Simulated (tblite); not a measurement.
# Run report: C3H12O3Si3, geometry relaxation

System: C3H12O3Si3.
Method: GFN2-xTB geometry optimisation, gas phase (tblite 0.8.0).

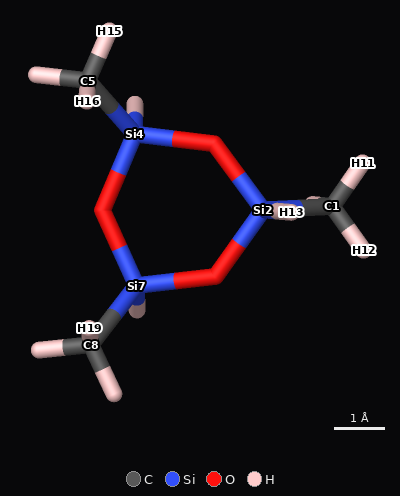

**Figure 1.** The input geometry (stick view, seen at a tilt; atoms are numbered from 1 in the order of the input). Bond lengths as drawn: C–H 1.09 to 1.10 Å, C–Si 1.85 to 1.86 Å, H–Si 1.47 to 1.50 Å and O–Si 1.66 to 1.69 Å.

**Input file**
```
{"job": {"xc": "GFN2-xTB", "basis": "xTB", "kind": "relax"}, "charge": 0, "multiplicity": 1}
C      3.234900    -0.734300    -0.445900
Si     1.619900    -0.647900     0.469100
O      1.083900     0.910000     0.676300
Si    -0.247600     1.742200     0.055300
C     -1.119500     2.734800     1.358500
O     -1.244300     0.589100    -0.643000
Si    -1.013100    -1.016200    -1.033800
C     -2.451900    -2.069600    -0.555600
O      0.408000    -1.501800    -0.284000
H      3.120700    -0.306000    -1.443200
H      4.006900    -0.176400     0.076000
H      3.563100    -1.768600    -0.552600
H      1.806700    -1.238100     1.835900
H      0.242000     2.634000    -1.010700
H     -0.451500     3.489700     1.793400
H     -1.492700     2.102100     2.172900
H     -1.973000     3.271500     0.927200
H     -0.805000    -1.111200    -2.493700
H     -2.642000    -2.030900     0.524200
H     -2.281500    -3.118900    -0.824600
H     -3.372800    -1.736500    -1.062200
```

The first line tells a small driver script what to run in tblite; the rest is the geometry in Å.

Hardware: 1 CPU thread, shared host.

Launched with:
```bash
OMP_NUM_THREADS=1 python <driver script> task.json out
```

**What the program printed**
```
step      E/eV     max force
  0    -822.82652    1.988
  1    -822.98523    0.587
  2    -823.02872    0.426
  3    -823.05419    0.342
  4    -823.07084    0.335
  5    -823.08610    0.296
  6    -823.10158    0.294
  7    -823.12057    0.336
  8    -823.13677    0.331
  9    -823.14552    0.178
 10    -823.14879    0.114
 11    -823.15087    0.122
 12    -823.15391    0.136
 13    -823.15776    0.145
 14    -823.16152    0.131
 15    -823.16430    0.097
 16    -823.16661    0.118
 17    -823.16896    0.134
 18    -823.17058    0.091
 19    -823.17125    0.048
 20    -823.17157    0.048
 21    -823.17193    0.051
 22    -823.17242    0.052
 23    -823.17288    0.042
 24    -823.17319    0.034
 25    -823.17319    0.034
 26    -823.17330    0.029
 27    -823.17358    0.024
 28    -823.17362    0.024
 29    -823.17378    0.023
 30    -823.17390    0.027
 31    -823.17408    0.034
 32    -823.17424    0.036
 33    -823.17442    0.029
 34    -823.17459    0.029
 35    -823.17479    0.032
 36    -823.17501    0.037
 37    -823.17523    0.031
 38    -823.17541    0.028
 39    -823.17555    0.025
 40    -823.17568    0.027
 41    -823.17583    0.027
 42    -823.17602    0.029
 43    -823.17620    0.024
 44    -823.17631    0.024
 45    -823.17639    0.021
 46    -823.17647    0.021
 47    -823.17659    0.027
 48    -823.17674    0.034
 49    -823.17688    0.032
 50    -823.17700    0.026
 51    -823.17716    0.031
 52    -823.17738    0.036
 53    -823.17763    0.032
 54    -823.17784    0.030
 55    -823.17798    0.032
 56    -823.17814    0.032
 57    -823.17839    0.036
 58    -823.17872    0.040
 59    -823.17906    0.035
 60    -823.17931    0.035
 61    -823.17951    0.035
 62    -823.17968    0.032
 63    -823.17986    0.027
 64    -823.18003    0.036
 65    -823.18022    0.041
 66    -823.18045    0.036
 67    -823.18065    0.030
 68    -823.18077    0.028
 69    -823.18084    0.025
 70    -823.18091    0.025
 71    -823.18100    0.023
 72    -823.18109    0.017
 73    -823.18114    0.012
 74    -823.18117    0.011
 75    -823.18120    0.013
 76    -823.18123    0.015
 77    -823.18127    0.011
 78    -823.18128    0.006
 79    -823.18129    0.004
 80    -823.18129    0.004
 81    -823.18129    0.003
```

**Trajectory as extended XYZ (Å, eV, eV/Å), 10 of the 12 frames kept, from step=0 to step=81**
```
21
Properties=species:S:1:pos:R:3:forces:R:3 step=0 energy=-822.82652
C     3.2349   -0.7343   -0.4459    0.3010   0.0400  -0.6070
Si    1.6199   -0.6479    0.4691   -1.3570   0.0550   0.8080
O     1.0839    0.9100    0.6763   -0.7760  -0.0700  -0.6320
Si   -0.2476    1.7422    0.0553    0.8620  -1.6450  -0.7080
C    -1.1195    2.7348    1.3585   -0.4750   0.3720   0.7570
O    -1.2443    0.5891   -0.6430    0.7450  -0.1320   0.2820
Si   -1.0131   -1.0162   -1.0338    1.6510   1.0950   0.1010
C    -2.4519   -2.0696   -0.5556   -1.0450  -0.5410   0.5160
O     0.4080   -1.5018   -0.2840   -0.3550   0.7710  -0.1760
H     3.1207   -0.3060   -1.4432    0.2050  -0.0890   0.0480
H     4.0069   -0.1764    0.0760   -0.0320  -0.0780  -0.0590
H     3.5631   -1.7686   -0.5526   -0.0150   0.2300   0.0070
H     1.8067   -1.2381    1.8359   -0.3490   0.2880  -0.5120
H     0.2420    2.6340   -1.0107    0.0020  -0.3100   0.0420
H    -0.4515    3.4897    1.7934   -0.2290  -0.3390  -0.1530
H    -1.4927    2.1021    2.1729    0.0640   0.2760  -0.1700
H    -1.9730    3.2715    0.9272    0.2670  -0.2200   0.1570
H    -0.8050   -1.1112   -2.4937    0.1460   0.1770   0.2710
H    -2.6420   -2.0309    0.5242   -0.0280  -0.0900  -0.2890
H    -2.2815   -3.1189   -0.8246   -0.0640   0.3920   0.0830
H    -3.3728   -1.7365   -1.0622    0.4830  -0.1800   0.2330
21
Properties=species:S:1:pos:R:3:forces:R:3 step=7 energy=-823.12057
C     3.2030   -0.7157   -0.4702    0.1820  -0.0210  -0.1120
Si    1.5832   -0.6383    0.4753   -0.2530   0.0150   0.1640
O     1.0570    0.8950    0.6421    0.0880   0.1560   0.0770
Si   -0.2291    1.6988    0.0432    0.1190  -0.2950  -0.1090
C    -1.1194    2.6930    1.3642   -0.1040   0.1140   0.1650
O    -1.2024    0.5783   -0.6313   -0.2010   0.0720  -0.0060
Si   -0.9766   -0.9870   -1.0243    0.2270   0.1820   0.0330
C    -2.4388   -2.0495   -0.5158   -0.2170  -0.1450   0.0460
O     0.4014   -1.4558   -0.2926    0.0250  -0.1960  -0.0450
H     3.1510   -0.3059   -1.4716   -0.0720   0.0680  -0.0900
H     3.9783   -0.1837    0.0633    0.0620   0.1550   0.0830
H     3.5426   -1.7387   -0.5547   -0.0310  -0.1790  -0.0360
H     1.6897   -1.2009    1.8210   -0.1410   0.0510  -0.0370
H     0.2647    2.5463   -1.0336    0.0660  -0.0110  -0.1270
H    -0.4526    3.4406    1.7756    0.1090   0.0140   0.0280
H    -1.5063    2.1137    2.1941    0.0050  -0.1370   0.0190
H    -1.9519    3.2306    0.9273   -0.0790  -0.0180  -0.0780
H    -0.7358   -1.0474   -2.4623    0.0780   0.0680  -0.0490
H    -2.6661   -2.0473    0.5448    0.0670   0.0640   0.0500
H    -2.2702   -3.0775   -0.8118    0.1140  -0.0850   0.0250
H    -3.3304   -1.7317   -1.0434   -0.0440   0.1270   0.0000
21
Properties=species:S:1:pos:R:3:forces:R:3 step=14 energy=-823.16152
C     3.1959   -0.7138   -0.4716    0.0400   0.0190  -0.0600
Si    1.5645   -0.6333    0.4793    0.0680  -0.0240  -0.0160
O     1.0728    0.9105    0.6450   -0.0220   0.0020  -0.0330
Si   -0.2225    1.6800    0.0296   -0.0250   0.0430   0.0130
C    -1.1138    2.6737    1.3610   -0.0400   0.0330   0.0620
O    -1.2398    0.5790   -0.6082    0.0410  -0.0290   0.0430
Si   -0.9616   -0.9722   -1.0217   -0.0410  -0.0240  -0.0300
C    -2.4290   -2.0416   -0.5122   -0.0430  -0.0200   0.0660
O     0.4094   -1.4748   -0.3026   -0.0280   0.0350  -0.0180
H     3.1299   -0.2962   -1.4739   -0.0820   0.0010   0.0210
H     3.9687   -0.1596    0.0543   -0.0330  -0.0850   0.0100
H     3.5248   -1.7451   -0.5720    0.0010   0.0810   0.0540
H     1.5836   -1.1745    1.8266   -0.0070  -0.0450   0.1230
H     0.2891    2.4835   -1.0745    0.0110   0.0150  -0.0780
H    -0.4413    3.4153    1.7807   -0.0200  -0.0180  -0.0250
H    -1.4955    2.0747    2.1833    0.0380  -0.0590  -0.0410
H    -1.9559    3.2014    0.9240    0.0360  -0.0050   0.0050
H    -0.6786   -0.9884   -2.4521    0.0160   0.0320  -0.0720
H    -2.6382   -2.0229    0.5536    0.0640   0.0470   0.0230
H    -2.2448   -3.0763   -0.7873   -0.0530   0.0810  -0.0370
H    -3.3269   -1.7026   -1.0221    0.0790  -0.0780  -0.0120
21
Properties=species:S:1:pos:R:3:forces:R:3 step=29 energy=-823.17378
C     3.1817   -0.7131   -0.4617   -0.0040   0.0020   0.0000
Si    1.5563   -0.6389    0.4968   -0.0120   0.0040   0.0000
O     1.0748    0.9123    0.6319    0.0070   0.0090   0.0040
Si   -0.2165    1.6857    0.0120    0.0010  -0.0120  -0.0070
C    -1.1067    2.6615    1.3572    0.0020  -0.0060  -0.0020
O    -1.2393    0.5752   -0.5980   -0.0110   0.0100  -0.0170
Si   -0.9559   -0.9662   -1.0400    0.0050   0.0120  -0.0010
C    -2.4153   -2.0330   -0.5055    0.0030   0.0030   0.0060
O     0.4107   -1.4688   -0.3126    0.0000  -0.0110  -0.0040
H     3.0798   -0.2893   -1.4579    0.0070  -0.0050   0.0060
H     3.9589   -0.1615    0.0568   -0.0060  -0.0100  -0.0020
H     3.5179   -1.7391   -0.5689   -0.0010   0.0120   0.0050
H     1.5471   -1.1741    1.8521   -0.0020  -0.0020   0.0080
H     0.2858    2.4635   -1.1173    0.0030   0.0170  -0.0060
H    -0.4408    3.4008    1.7887   -0.0080  -0.0120   0.0000
H    -1.4712    2.0278    2.1607    0.0070   0.0040  -0.0050
H    -1.9557    3.1876    0.9342    0.0050  -0.0050   0.0160
H    -0.6658   -0.9484   -2.4711   -0.0040  -0.0080  -0.0170
H    -2.5928   -1.9905    0.5654    0.0050  -0.0020  -0.0040
H    -2.2426   -3.0691   -0.7757   -0.0040   0.0130   0.0060
H    -3.3193   -1.7054   -1.0075    0.0080  -0.0120   0.0110
21
Properties=species:S:1:pos:R:3:forces:R:3 step=36 energy=-823.17501
C     3.1768   -0.7130   -0.4566   -0.0030  -0.0060   0.0090
Si    1.5479   -0.6367    0.4957    0.0090   0.0040   0.0090
O     1.0691    0.9156    0.6289   -0.0080  -0.0110  -0.0270
Si   -0.2183    1.6892    0.0006    0.0110   0.0210  -0.0010
C    -1.1037    2.6518    1.3582   -0.0010  -0.0030  -0.0070
O    -1.2377    0.5867   -0.6304    0.0240   0.0100   0.0080
Si   -0.9577   -0.9613   -1.0509    0.0110   0.0060  -0.0050
C    -2.4081   -2.0279   -0.4989   -0.0190  -0.0120   0.0000
O     0.4040   -1.4661   -0.3164    0.0190   0.0140  -0.0040
H     3.0829   -0.2914   -1.4543    0.0020  -0.0020   0.0070
H     3.9528   -0.1642    0.0661   -0.0020   0.0050  -0.0010
H     3.5114   -1.7396   -0.5587    0.0020  -0.0060  -0.0050
H     1.5405   -1.1720    1.8523   -0.0130   0.0070  -0.0140
H     0.2861    2.4842   -1.1175    0.0000  -0.0150   0.0110
H    -0.4349    3.3880    1.7902   -0.0060  -0.0030   0.0020
H    -1.4611    2.0130    2.1606   -0.0010  -0.0060  -0.0050
H    -1.9553    3.1802    0.9446   -0.0110   0.0050   0.0170
H    -0.6756   -0.9621   -2.4834    0.0110  -0.0020  -0.0160
H    -2.5778   -1.9858    0.5724    0.0040   0.0110   0.0240
H    -2.2330   -3.0627   -0.7682    0.0070  -0.0300   0.0000
H    -3.3170   -1.7089   -0.9949   -0.0350   0.0120  -0.0030
21
Properties=species:S:1:pos:R:3:forces:R:3 step=44 energy=-823.17631
C     3.1757   -0.7168   -0.4473    0.0020   0.0040  -0.0050
Si    1.5410   -0.6323    0.4915   -0.0020  -0.0020   0.0020
O     1.0684    0.9222    0.6132   -0.0040  -0.0030  -0.0070
Si   -0.2183    1.6993   -0.0124    0.0010   0.0030  -0.0090
C    -1.1047    2.6421    1.3595    0.0000  -0.0060   0.0020
O    -1.2257    0.5979   -0.6650   -0.0060  -0.0050   0.0140
Si   -0.9598   -0.9582   -1.0668    0.0020   0.0010  -0.0080
C    -2.4060   -2.0236   -0.4919    0.0030   0.0050   0.0100
O     0.4039   -1.4592   -0.3317   -0.0010   0.0040  -0.0030
H     3.0863   -0.2954   -1.4449    0.0050   0.0030  -0.0170
H     3.9483   -0.1658    0.0775    0.0120  -0.0090   0.0080
H     3.5084   -1.7439   -0.5489    0.0090  -0.0010   0.0090
H     1.5198   -1.1650    1.8486   -0.0150   0.0060  -0.0040
H     0.2927    2.5047   -1.1187   -0.0030  -0.0010   0.0010
H    -0.4343    3.3737    1.7965    0.0000   0.0020   0.0080
H    -1.4499    1.9891    2.1556   -0.0030  -0.0120   0.0070
H    -1.9641    3.1751    0.9686   -0.0020  -0.0090  -0.0170
H    -0.6787   -0.9780   -2.5000   -0.0020   0.0030   0.0020
H    -2.5573   -1.9738    0.5822    0.0030   0.0090   0.0220
H    -2.2275   -3.0608   -0.7535   -0.0070  -0.0010  -0.0040
H    -3.3273   -1.7143   -0.9725    0.0070   0.0080  -0.0110
21
Properties=species:S:1:pos:R:3:forces:R:3 step=51 energy=-823.17716
C     3.1799   -0.7187   -0.4431    0.0050  -0.0070   0.0080
Si    1.5382   -0.6284    0.4832   -0.0060  -0.0100   0.0100
O     1.0701    0.9273    0.5966    0.0170   0.0030   0.0000
Si   -0.2194    1.7044   -0.0212    0.0080  -0.0070  -0.0130
C    -1.1060    2.6310    1.3613   -0.0030  -0.0050  -0.0030
O    -1.2246    0.6019   -0.6760   -0.0010  -0.0090  -0.0040
Si   -0.9608   -0.9558   -1.0756    0.0060  -0.0010  -0.0120
C    -2.4034   -2.0172   -0.4818    0.0150   0.0150  -0.0110
O     0.4067   -1.4554   -0.3471    0.0000   0.0060  -0.0100
H     3.0965   -0.2995   -1.4423    0.0180   0.0010  -0.0060
H     3.9524   -0.1726    0.0863    0.0040   0.0250   0.0080
H     3.5129   -1.7459   -0.5386   -0.0080  -0.0250  -0.0070
H     1.4917   -1.1546    1.8421    0.0100  -0.0020   0.0020
H     0.2947    2.5168   -1.1210   -0.0190  -0.0030   0.0000
H    -0.4413    3.3629    1.8060    0.0110   0.0040  -0.0010
H    -1.4451    1.9675    2.1513   -0.0130  -0.0130   0.0080
H    -1.9687    3.1615    0.9752   -0.0170  -0.0010  -0.0090
H    -0.6818   -0.9843   -2.5102   -0.0170   0.0110   0.0230
H    -2.5421   -1.9583    0.5942   -0.0120  -0.0020  -0.0090
H    -2.2318   -3.0563   -0.7407    0.0080   0.0010   0.0130
H    -3.3270   -1.7096   -0.9593   -0.0050   0.0190   0.0130
21
Properties=species:S:1:pos:R:3:forces:R:3 step=66 energy=-823.18045
C     3.2139   -0.7418   -0.4083    0.0160   0.0010  -0.0110
Si    1.5348   -0.6111    0.4410    0.0200   0.0040  -0.0180
O     1.0950    0.9551    0.5102    0.0100   0.0060   0.0030
Si   -0.2213    1.7226   -0.0627   -0.0100  -0.0050   0.0230
C    -1.1257    2.5628    1.3640   -0.0090   0.0130   0.0090
O    -1.2106    0.6233   -0.7421   -0.0290   0.0180  -0.0120
Si   -0.9634   -0.9407   -1.1183   -0.0140  -0.0020   0.0200
C    -2.3902   -1.9670   -0.4341   -0.0240  -0.0180   0.0060
O     0.4306   -1.4274   -0.4338    0.0080  -0.0150  -0.0020
H     3.1815   -0.3329   -1.4152    0.0250  -0.0080   0.0050
H     3.9703   -0.1995    0.1489   -0.0100  -0.0040  -0.0050
H     3.5325   -1.7764   -0.4780   -0.0100   0.0100   0.0040
H     1.4271   -1.1211    1.8026    0.0070  -0.0090   0.0200
H     0.2505    2.5796   -1.1444    0.0110   0.0100  -0.0010
H    -0.4811    3.2951    1.8384   -0.0140   0.0000  -0.0050
H    -1.4424    1.8551    2.1258    0.0050   0.0020  -0.0130
H    -2.0076    3.0806    1.0026    0.0070   0.0040   0.0090
H    -0.7436   -0.9906   -2.5586    0.0070  -0.0110  -0.0220
H    -2.4847   -1.8742    0.6446    0.0070   0.0060  -0.0010
H    -2.2444   -3.0166   -0.6650   -0.0030  -0.0010  -0.0040
H    -3.3301   -1.6579   -0.8781   -0.0010  -0.0010  -0.0040
21
Properties=species:S:1:pos:R:3:forces:R:3 step=73 energy=-823.18114
C     3.2237   -0.7452   -0.4057    0.0020   0.0000  -0.0030
Si    1.5385   -0.6082    0.4306   -0.0050   0.0050  -0.0050
O     1.0963    0.9576    0.4981   -0.0020   0.0060   0.0050
Si   -0.2251    1.7244   -0.0657    0.0020   0.0040  -0.0040
C    -1.1311    2.5572    1.3647   -0.0030   0.0010  -0.0010
O    -1.2155    0.6280   -0.7508    0.0080  -0.0020   0.0050
Si   -0.9676   -0.9383   -1.1215    0.0040   0.0020  -0.0040
C    -2.3929   -1.9620   -0.4284    0.0000   0.0030   0.0000
O     0.4325   -1.4220   -0.4449   -0.0030  -0.0060   0.0010
H     3.2094   -0.3407   -1.4141    0.0040   0.0000  -0.0080
H     3.9755   -0.2051    0.1590    0.0010  -0.0010   0.0050
H     3.5361   -1.7818   -0.4665    0.0030  -0.0040   0.0010
H     1.4340   -1.1194    1.7940   -0.0010   0.0020  -0.0070
H     0.2461    2.5889   -1.1426    0.0030   0.0020   0.0030
H    -0.4928    3.2909    1.8443    0.0100  -0.0050  -0.0010
H    -1.4435    1.8412    2.1201   -0.0060   0.0050   0.0090
H    -2.0149    3.0737    1.0072   -0.0100  -0.0040  -0.0030
H    -0.7524   -0.9953   -2.5635    0.0010  -0.0040   0.0000
H    -2.4788   -1.8621    0.6501   -0.0090  -0.0060   0.0060
H    -2.2523   -3.0129   -0.6559    0.0050   0.0000  -0.0010
H    -3.3339   -1.6517   -0.8691   -0.0060   0.0020   0.0010
21
Properties=species:S:1:pos:R:3:forces:R:3 step=81 energy=-823.18129
C     3.2260   -0.7458   -0.4068    0.0010   0.0000   0.0000
Si    1.5392   -0.6065    0.4265   -0.0020   0.0000   0.0000
O     1.0963    0.9590    0.4978    0.0000   0.0000  -0.0020
Si   -0.2257    1.7254   -0.0655    0.0010  -0.0010  -0.0010
C    -1.1335    2.5563    1.3651    0.0010   0.0000   0.0000
O    -1.2144    0.6283   -0.7516    0.0020   0.0000  -0.0010
Si   -0.9683   -0.9384   -1.1216    0.0010   0.0010  -0.0010
C    -2.3943   -1.9607   -0.4271    0.0010   0.0000   0.0000
O     0.4323   -1.4222   -0.4461    0.0000   0.0010  -0.0020
H     3.2180   -0.3429   -1.4159   -0.0020   0.0010  -0.0020
H     3.9761   -0.2066    0.1614    0.0020   0.0000   0.0010
H     3.5372   -1.7830   -0.4644    0.0010  -0.0020   0.0000
H     1.4352   -1.1180    1.7895    0.0000   0.0000   0.0010
H     0.2469    2.5912   -1.1407   -0.0010   0.0010   0.0030
H    -0.4935    3.2893    1.8438    0.0000   0.0020   0.0010
H    -1.4460    1.8416    2.1216   -0.0010   0.0010   0.0030
H    -2.0179    3.0723    1.0077    0.0000   0.0000  -0.0010
H    -0.7533   -0.9981   -2.5636   -0.0010  -0.0020   0.0020
H    -2.4812   -1.8623    0.6516   -0.0010  -0.0010   0.0030
H    -2.2526   -3.0114   -0.6552   -0.0010  -0.0010  -0.0010
H    -3.3357   -1.6506   -0.8673    0.0000   0.0000  -0.0010
```

**Summary**

| quantity | value |
| --- | --- |
| outcome | converged |
| total energy | −823.1813 eV |
| wall time | 0.81 s |
| peak memory | 0.2 GiB |

Hardware used: one thread of Intel Xeon 6975P-C. The machine was shared with other jobs.
